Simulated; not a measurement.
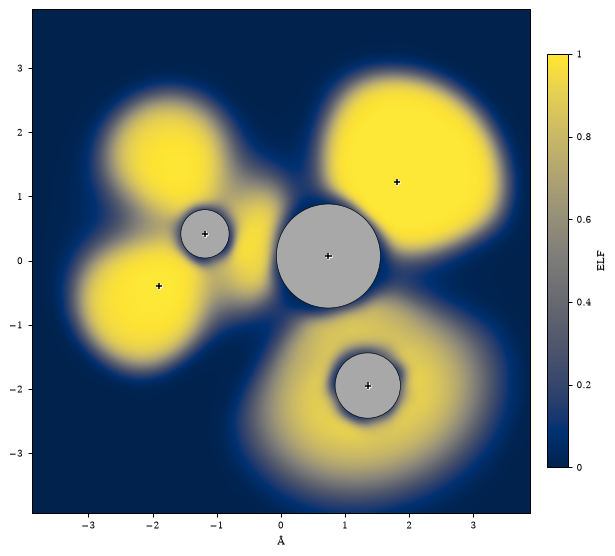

The ELF on a plane through atoms (crosses mark nuclei in the plane; grey discs cover the cores).

Method: isolated molecule in a Gaussian basis; Kohn-Sham density functional theory, functional PBE0.

Candidates:
A. CHAlF$_{2}$O
B. CH$_{3}$AlBrCl
C. CHAlN (doublet)

Which candidate gave the map?

Candidate B: CH$_{3}$AlBrCl on the plane of atoms C1, Al2 and Cl4, which holds C, Al, Cl and H. C–Al (1.95 Å): the ELF peaks at about 0.95 in the valence shell of C, 0.7 Å from its nucleus, and is about 0.85 at the midpoint. Al–Cl (2.11 Å): the ELF peaks at about 0.85 in the valence shell of Cl, 0.9 Å from its nucleus, and is about 0.80 at the midpoint.

Time and hardware: 3 timed runs behind this (inputs of 4 to 7 atoms) took 15 to 23 s of wall time each, on 1 to 2 threads of AMD EPYC (Zen 3). The hosts were shared, and the program was a development build.
